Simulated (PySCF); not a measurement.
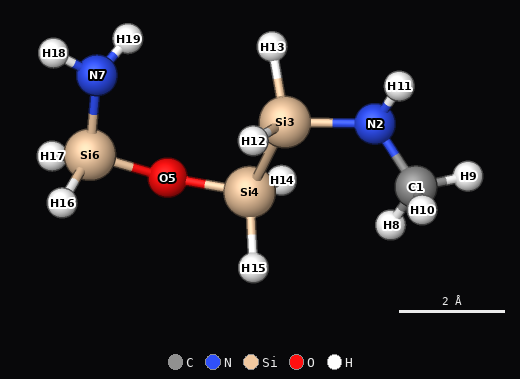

**Figure 1.** The input geometry (ball-and-stick view, seen at a tilt; atoms are numbered from 1 in the order of the input). Bond lengths as drawn: C–H 1.09 to 1.10 Å, C–N 1.44 Å, H–N 1.01 Å, H–Si 1.46 to 1.49 Å, N–Si 1.72 to 1.73 Å, O–Si 1.62 to 1.63 Å and Si–Si 2.30 Å.

## CH12N2OSi3: excited-state calculation

- system: CH12N2OSi3, SMILES CN[SiH2][SiH2]O[SiH2]N
- method: TDA PBE0/def2-SVPD, vertical, gas phase, core orbitals frozen in the response (PySCF 2.14.0)

The geometry comes from this level: GFN2-xTB. It belongs to a series of runs on one base structure; here: PBE0/def2-SVPD; 6 states, TDA; damp 0.2; guess sap.

The program's output:
```
damping 0.20 in the first 6 cycles
final grid: 144648 points
cycle   1  E = -1086.6003900652  dE =  8.668e+00  |g| = 5.072e+00  |ddm| = 2.006e+02
cycle   2  E = -1067.3237989589  dE =  1.928e+01  |g| = 8.857e+00  |ddm| = 2.017e+02
cycle   3  E = -1015.7412639029  dE =  5.158e+01  |g| = 8.722e+00  |ddm| = 1.027e+02
cycle   4  E = -726.9616285527  dE =  2.888e+02  |g| = 2.239e+01  |ddm| = 2.638e+02
cycle   5  E = -642.8476755740  dE =  8.411e+01  |g| = 1.731e+01  |ddm| = 2.999e+02
cycle   6  E = -454.4554583030  dE =  1.884e+02  |g| = 2.194e+01  |ddm| = 3.461e+02
cycle   7  E = -609.2263930048  dE = -1.548e+02  |g| = 1.884e+01  |ddm| = 3.587e+02
cycle   8  E = -962.6049958582  dE = -3.534e+02  |g| = 1.038e+01  |ddm| = 2.703e+02
cycle   9  E = -982.4285662655  dE = -1.982e+01  |g| = 1.173e+01  |ddm| = 2.777e+02
cycle  10  E = -1077.7811951543  dE = -9.535e+01  |g| = 5.393e+00  |ddm| = 4.298e+01
cycle  11  E = -1052.1993284940  dE =  2.558e+01  |g| = 7.174e+00  |ddm| = 3.382e+01
cycle  12  E = -1089.6053826613  dE = -3.741e+01  |g| = 4.668e+00  |ddm| = 2.245e+01
cycle  13  E = -1097.2502124879  dE = -7.645e+00  |g| = 1.227e+00  |ddm| = 9.470e+00
cycle  14  E = -1097.4739199811  dE = -2.237e-01  |g| = 6.185e-01  |ddm| = 2.367e+00
cycle  15  E = -1097.5656406321  dE = -9.172e-02  |g| = 2.854e-01  |ddm| = 1.284e+00
cycle  16  E = -1097.5825757148  dE = -1.694e-02  |g| = 1.116e-01  |ddm| = 4.815e-01
cycle  17  E = -1097.5852353231  dE = -2.660e-03  |g| = 2.847e-02  |ddm| = 2.075e-01
cycle  18  E = -1097.5854362541  dE = -2.009e-04  |g| = 8.730e-03  |ddm| = 5.764e-02
cycle  19  E = -1097.5854564806  dE = -2.023e-05  |g| = 3.559e-03  |ddm| = 2.007e-02
cycle  20  E = -1097.5854597412  dE = -3.261e-06  |g| = 9.186e-04  |ddm| = 6.756e-03
cycle  21  E = -1097.5854599637  dE = -2.226e-07  |g| = 1.604e-04  |ddm| = 2.003e-03
cycle  22  E = -1097.5854599704  dE = -6.685e-09  |g| = 6.352e-05  |ddm| = 3.889e-04
cycle  23  E = -1097.5854599713  dE = -8.870e-10  |g| = 2.241e-05  |ddm| = 1.312e-04
converged SCF energy = -1097.5854599713

Static polarisability (au): isotropic 110.897, principal 94.884 110.857 126.951

Singlet excitations
state   eV       nm        f      main configurations
  1   4.7792    259.4   0.00141   H->L 0.98
  2   5.9328    209.0   0.00785   H->L+1 0.75, H->L+2 0.23
  3   5.9925    206.9   0.03373   H-1->L 0.93
  4   6.1264    202.4   0.00675   H->L+3 0.54, H->L+2 0.22, H-2->L 0.09
  5   6.2859    197.2   0.02680   H-2->L 0.85
  6   6.4231    193.0   0.00741   H->L+4 0.50, H->L+2 0.22, H->L+3 0.16

Triplet excitations (Tamm-Dancoff, eV): 4.5265 5.4790
```

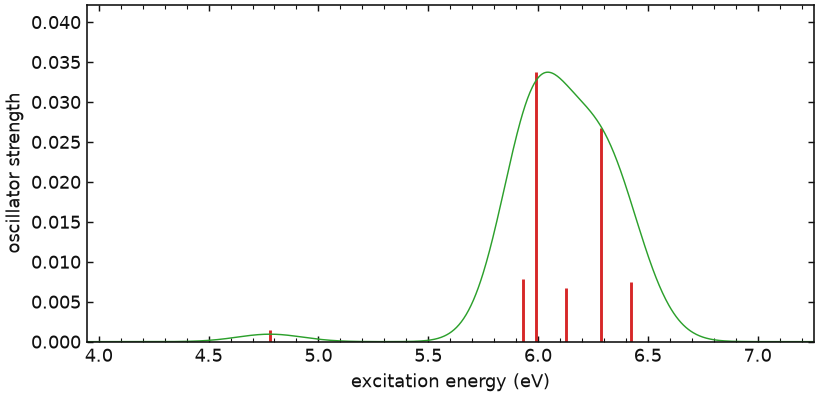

**Figure 2.** Computed excitations as sticks (degenerate states added up, dark ones marked on the axis), with a Gaussian envelope of 0.35 eV full width at half maximum, scaled to the tallest. Of the 6 states the lowest lies at 4.78 eV (f = 0.001); the strongest line is at 5.99 eV, or 207 nm (f = 0.034).

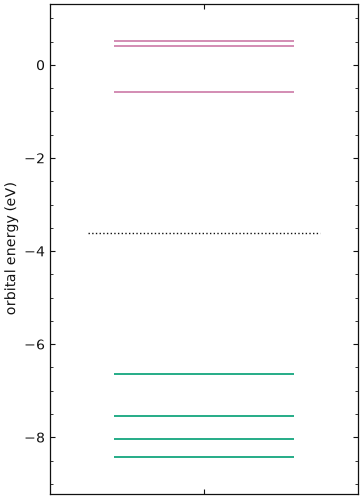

**Figure 3.** Orbital energies near the frontier; the dotted line parts filled from empty levels, and levels within 0.02 eV of each other stand side by side. Highest filled −6.64 eV, lowest empty −0.59 eV, 6.05 eV apart.

This output came from the following input.

Input:
```
{"job": {"kind": "uv", "xc": "PBE0", "basis": "def2-SVPD", "nstates": 6, "ntriplets": 2, "tda": true, "scf": {"damp": 0.2, "guess": "sap"}}, "charge": 0, "multiplicity": 1}
C     -3.378529     0.131844    -0.051829
N     -2.423965    -0.916806     0.213042
Si    -0.786504    -0.641455     0.688522
Si     0.100062     0.853301    -0.811668
O      1.717995     0.870066    -0.656960
Si     3.081990     0.691847     0.189388
N      3.006143    -0.853121     0.947235
H     -2.869854     0.957417    -0.546494
H     -4.167030    -0.236064    -0.712576
H     -3.849372     0.515746     0.861343
H     -2.881177    -1.727294     0.602719
H     -0.643603    -0.215945     2.104472
H     -0.254582    -2.015653     0.661698
H     -0.064830     0.558206    -2.243072
H     -0.301882     2.260417    -0.624925
H      3.136604     1.666624     1.274823
H      4.119487     0.884461    -0.826537
H      3.761610    -1.134273     1.549036
H      2.687634    -1.640067     0.404651
```

The first line tells a small driver script what to run in PySCF; the rest is the geometry in Å.

Launched with:
```bash
OMP_NUM_THREADS=1 python <driver script> task.json out
```

Key numbers:

| quantity | value |
| --- | --- |
| outcome | converged |
| total energy | −1097.585460 hartree |
| HOMO | −6.64 eV |
| LUMO | −0.59 eV |
| dipole moment | 1.50 D |
| mean polarisability | 110.90 a.u. |
| lowest singlet excitation | 4.78 eV |
| hardware | 1 CPU thread, shared host |
| wall time | 55 s |
| peak memory | 1.1 GiB |

Notes:

Settings noted for this run: PBE0/def2-SVPD; 6 states, TDA; damp 0.2; guess sap.

Hardware: one thread of Intel Xeon 6975P-C. The machine was shared with other jobs.
